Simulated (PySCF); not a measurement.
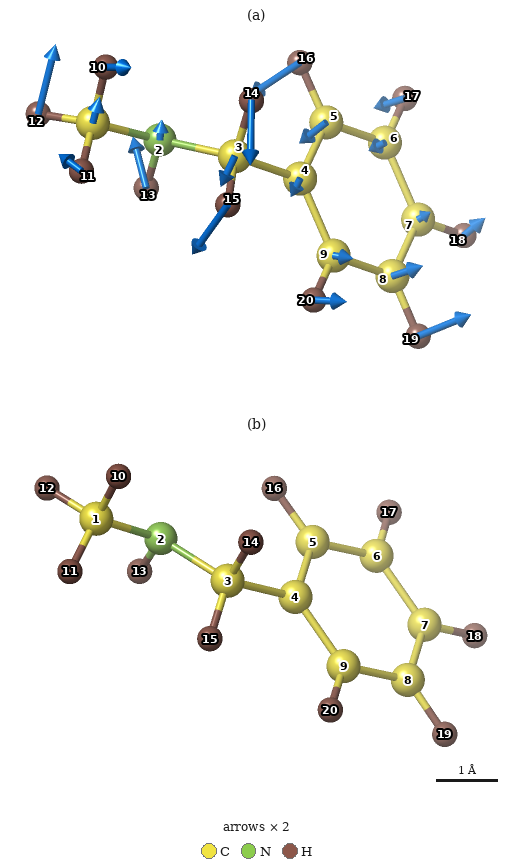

The structure of C$_{8}$H$_{11}$N before (top) and after (bottom) a relaxation, at one scale. The blue arrows give the displacements, magnified 2 times.

A ball-and-stick model, seen at a tilt.

The start comes from GFN2-xTB.

Computed with PySCF, PBE0-D3(BJ)/def2-SVP geometry optimisation, gas phase. 

> Summarise the run.

The largest moves after the best rigid fit, 0.61 Å, are those of H12 and H15. By element the largest moves are H 0.61 Å, C 0.32 Å, N 0.17 Å. Among the contacts that change: N2–C3 1.456 → 1.442 Å, C5–H16 1.079 → 1.092 Å, C1–H10 1.091 → 1.103 Å, C1–H11 1.102 → 1.112 Å. Bond angles that change, for instance: N2–C3–C4 109.8° → 112.4°, H14–C3–H15 107.7° → 105.2°. Among other motions, torsion angles change about C3–C4 by about 30°. The energy falls by 7.87 kJ/mol in 11 geometry steps. The largest force component goes from 0.76 to 0.022 eV/Å.

Run time: the PBE0-D3(BJ)/def2-SVP geometry optimisation behind this (20 atoms in its input) took 2.9 min (wall time) on one thread (processor not recorded).
